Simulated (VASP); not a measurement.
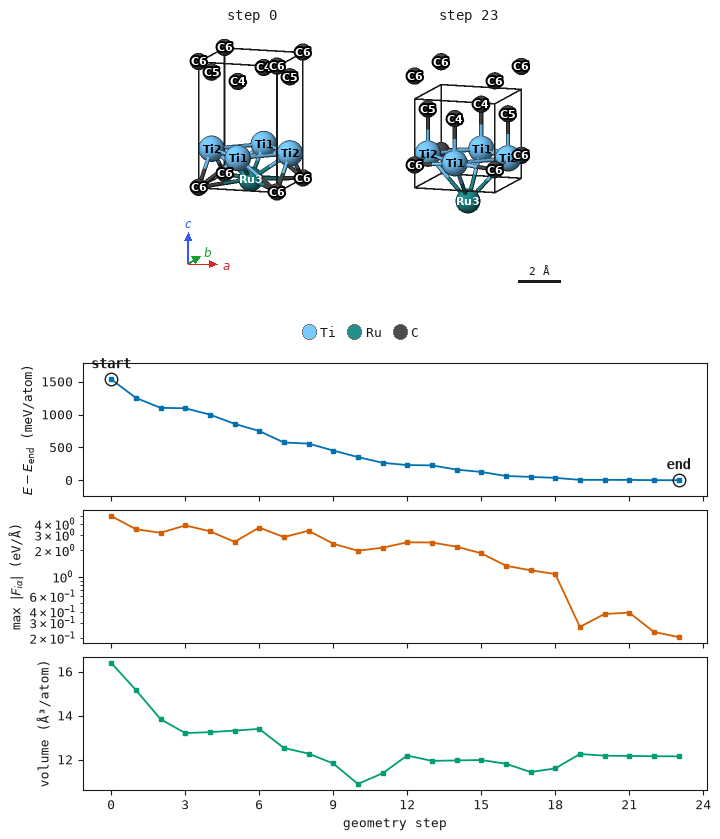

First and last geometry of a relaxation of a crystal of Ti₂RuC₃ (a generated structure, set up in P4mm), with the history of the run. Style: ball-and-stick. Shown: the cell of the calculation, slightly off an axis.

The run lets cell and atoms move.

Theory: Kohn-Sham DFT of a periodic cell, PBE, VASP PAW PBE potentials, recommended (VASP).

Input
```
ALGO     = Fast           # electronic algorithm
EDIFF    = 1E-4           # SCF threshold, eV
EDIFFG   = -0.08          # ionic threshold
ENCUT    = 520            # plane-wave cutoff, eV
GGA      = PE             # functional
IBRION   = 2              # ionic algorithm
ISIF     = 3              # what is computed and relaxed
ISMEAR   = 0              # smearing method
LASPH    = T              # aspherical terms in the spheres
LCHARG   = F              # write CHGCAR
LREAL    = F              # projectors in reciprocal space
LWAVE    = F              # write WAVECAR
NELM     = 60             # most SCF steps
NSW      = 24             # ionic steps
PREC     = Normal         # precision mode
SIGMA    = 0.15           # smearing width, eV
```

Run as
```bash
cat potpaw_PBE.64/Ti_sv/POTCAR potpaw_PBE.64/Ru_pv/POTCAR potpaw_PBE.64/C/POTCAR > POTCAR
mpirun -np 1 vasp_std > vasp.out
```

Question: Read the history and describe the run.

Answer: The relaxation stopped without meeting its thresholds, so the last structure isn't shown to be converged. The energy falls by 1536 meV per atom in 23 geometry steps. Largest force component: 4.9 eV/Å at the start, 0.21 eV/Å at the end. The pressure goes from −5.17 to −0.74 GPa. The largest move relative to the cell is that of C6, 1.11 Å along +c. By element the largest moves are C 1.11 Å, Ru 1.03 Å, Ti 0.21 Å. The drawn cell changes as follows: a = b 3.989 → 4.085 Å (+2.4 %), c 6.183 → 4.366 Å (−29.4 %); the volume changes by −26.0 %. Near-neighbour distances that change, for instance: Ti1–Ru3 5.206 → 2.969 Å, Ti1–C4 3.761 → 2.189 Å, Ru3–C6 2.826 → 3.518 Å, Ti1–Ru3 (another image) 2.422 → 3.011 Å. New bonds form, among them: Ti1–C4 (3.76 → 2.19 Å), Ti1–Ru3 (5.21 → 2.97 Å), Ti2–C5 (3.76 → 2.19 Å), Ti2–Ru3 (5.21 → 2.97 Å). Bond angles that change, for instance: Ti1–C6–Ti1 104.3° → 168.7°, Ru3–C4–Ru3 124.6° → 178.1°, Ti1–C4–Ru3 62.3° → 91.0°. The space group stays P4mm (No. 99). The volume changes by over a tenth within one run on a fixed set of plane waves, so the end point should be relaxed again from the new cell. It ran on 1 thread of Intel(R) Xeon(R) 6975P-C (Granite Rapids) (shared host).

```tsv
step	E − E(0), meV/atom	largest force component, eV/Å	pressure, GPa	volume, Å³/atom
0	0.00	4.9317	-5.17	16.400
1	-282.23	3.4893	-0.77	15.164
2	-433.91	3.1752	9.59	13.839
3	-440.57	3.8529	16.98	13.203
4	-537.16	3.3101	10.11	13.247
5	-677.35	2.5006	-2.15	13.316
6	-786.32	3.6448	-15.24	13.394
7	-961.77	2.8367	-11.44	12.526
8	-978.73	3.3505	-8.37	12.268
9	-1084.26	2.3831	-3.62	11.820
10	-1183.54	1.9831	12.72	10.890
11	-1271.00	2.1462	2.86	11.373
12	-1305.26	2.4749	-9.36	12.182
13	-1310.25	2.4606	-6.23	11.939
14	-1374.56	2.2053	-5.02	11.959
15	-1409.96	1.8563	-2.15	11.978
16	-1471.09	1.3366	2.27	11.809
17	-1485.79	1.1868	15.04	11.431
18	-1499.98	1.0758	9.09	11.595
19	-1530.63	0.2683	-1.26	12.252
20	-1531.15	0.3773	-0.67	12.174
21	-1531.14	0.3901	-0.37	12.162
22	-1535.22	0.2352	-0.62	12.151
23	-1536.11	0.2053	-0.74	12.143
```

Run time: the PBE cell relaxation behind this (6 atoms in its input) lasted 4.6 min of wall time on one MPI rank of Intel Xeon 6975P-C (Granite Rapids). The machine was shared with other jobs, which can slow a run.
